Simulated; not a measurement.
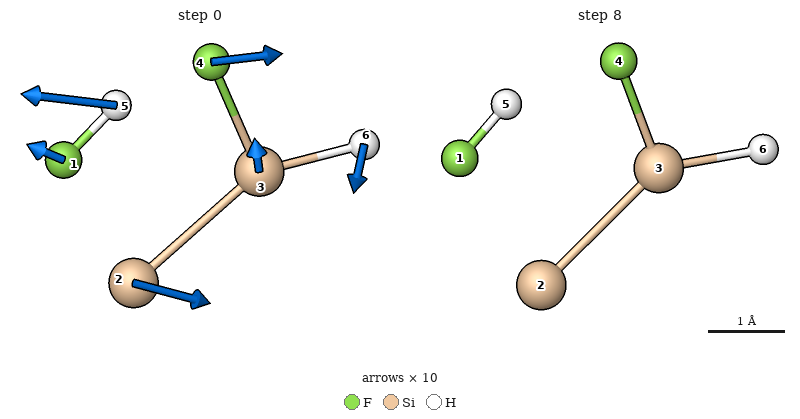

The structure of Si₂H₂F₂ before (left) and after (right) a relaxation, at one scale. The blue arrows give the displacements, 10 times their true length.

The picture is a ball-and-stick view, seen at a tilt.

These are results of an electronic-structure code, RKS PBE0-D4/def2-TZVP, not measurements. (force threshold 0.005 eV/Å; at most 200 steps)

> What changed between the two?

After 8 geometry steps the energy has fallen by 1.82 kcal/mol. Largest force component: 0.84 eV/Å at the start, 0.0045 eV/Å at the end. The atom that moves furthest after the best rigid fit is H5 (0.14 Å). Largest moves by element: H 0.14 Å, Si 0.12 Å, F 0.10 Å. Among the contacts that change: F1–Si2 2.087 → 2.228 Å, Si3–F4 1.748 → 1.662 Å, F1–H5 1.009 → 0.952 Å, Si2–Si3 2.244 → 2.210 Å. Among the angles between lasting bonds that change: Si2–Si3–H6 150.7° → 142.6°, Si2–Si3–F4 104.5° → 111.1°. The run took 25 s on 2 threads of Arm Neoverse V2, with other jobs on the host.
